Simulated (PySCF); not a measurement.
Ga: atomic calculation

Ga, configuration 1s2 2s2 2p6 3s2 3p6 3d10 4s1 4p1 5s1, multiplicity 4. Computed at this level: unrestricted r2SCAN, def2-TZVPPD, non-relativistic, point nucleus (PySCF).

**Input file**
```python
from pyscf import gto, scf, dft, mp, cc
import basis_set_exchange as bse
mol = gto.M(atom="Ga 0 0 0", charge=0, spin=3, symmetry="D2h",
            basis=gto.basis.parse(bse.get_basis("def2-TZVPPD", elements=["Ga"], fmt="nwchem", header=False)))
mf = dft.UKS(mol, xc="R2SCAN")
mf.irrep_nelec = {'Ag': (7, 5), 'B1g': (1, 1), 'B2g': (1, 1), 'B3g': (1, 1), 'B1u': (2, 2), 'B2u': (3, 2), 'B3u': (2, 2)}
mf.kernel()
```

The script is an equivalent of what the driver set up; the driver started from orbitals of its own, so the log can be shorter than this script's would be, and it computed the properties (radii, ⟨L²⟩, response) afterwards. It held the occupations shell by shell, which the script's counts by irreducible representation don't always enforce.

The run was one of a batch that the task file lists, launched with:
```bash
OMP_NUM_THREADS=1 python <driver script> TASK.json OUT
```

**The program's output (extracts)**
```
damping factor = 0
level_shift factor = 0
DIIS = <class 'pyscf.scf.diis.CDIIS'>
diis_start_cycle = 1
diis_space = 10
diis_damp = 0
SCF conv_tol = 1e-09
SCF conv_tol_grad = None
number electrons alpha = 17  beta = 14
XC functionals = R2SCAN
    J. W. Furness, A. D. Kaplan, J. Ning, J. P. Perdew, and J. Sun.,  J. Phys. Chem. Lett. 11, 8208-8215 (2020)
    J. W. Furness, A. D. Kaplan, J. Ning, J. P. Perdew, and J. Sun.,  J. Phys. Chem. Lett. 11, 9248-9248 (2020)
    J. W. Furness, A. D. Kaplan, J. Ning, J. P. Perdew, and J. Sun.,  J. Phys. Chem. Lett. 11, 8208-8215 (2020)
    J. W. Furness, A. D. Kaplan, J. Ning, J. P. Perdew, and J. Sun.,  J. Phys. Chem. Lett. 11, 9248-9248 (2020)
cycle= 1 E= -1924.46572581124  delta_E= -0.00608  |g|= 0.185  |ddm|= 0.564
cycle= 2 E= -1924.46127520634  delta_E= 0.00445  |g|= 0.256  |ddm|= 0.299
cycle= 3 E= -1924.47063315942  delta_E= -0.00936  |g|= 0.00129  |ddm|= 0.152
cycle= 4 E= -1924.47064496584  delta_E= -1.18e-05  |g|= 0.000335  |ddm|= 0.0359
cycle= 5 E= -1924.47064632239  delta_E= -1.36e-06  |g|= 4.03e-05  |ddm|= 0.0147
cycle= 6 E= -1924.47064633656  delta_E= -1.42e-08  |g|= 1.27e-05  |ddm|= 0.0016
cycle= 7 E= -1924.47064633666  delta_E= -9.94e-11  |g|= 2.72e-06  |ddm|= 0.000153
converged SCF energy = -1924.47064633666  <S^2> = 3.7520534  2S+1 = 4.0010266
```

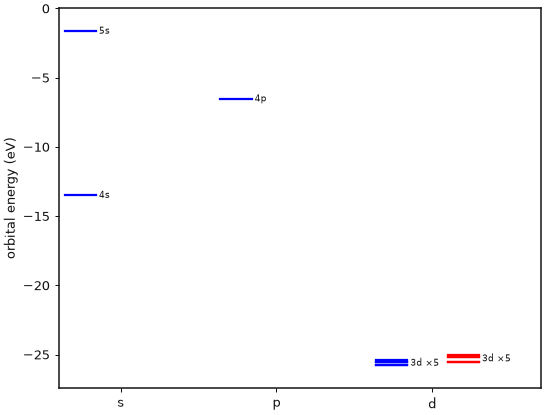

*Orbital energies of the mean field, from the top down to −25.8 eV, by angular momentum, α spin at the left of each column and β at the right; ×n counts the orbitals under one label. Empty levels that the record names by l alone aren't drawn.*

The highest filled orbital is 5s α at −1.64 eV, the lowest empty one s β at −10.1 eV.

**Summary**

- outcome: converged
- total energy: −1924.4706 hartree
- kinetic energy: 1921.5275 hartree
- ⟨S²⟩: 3.752
- ⟨L²⟩: 2.06
- SCF iterations: 7
- hardware: 1 CPU thread, shared host
- CPU time: 1.1 s (integrals apart)

**Notes**

The driver held the occupations shell by shell, and empty p levels lie below the filled 5s. This is not the ground configuration of the species.
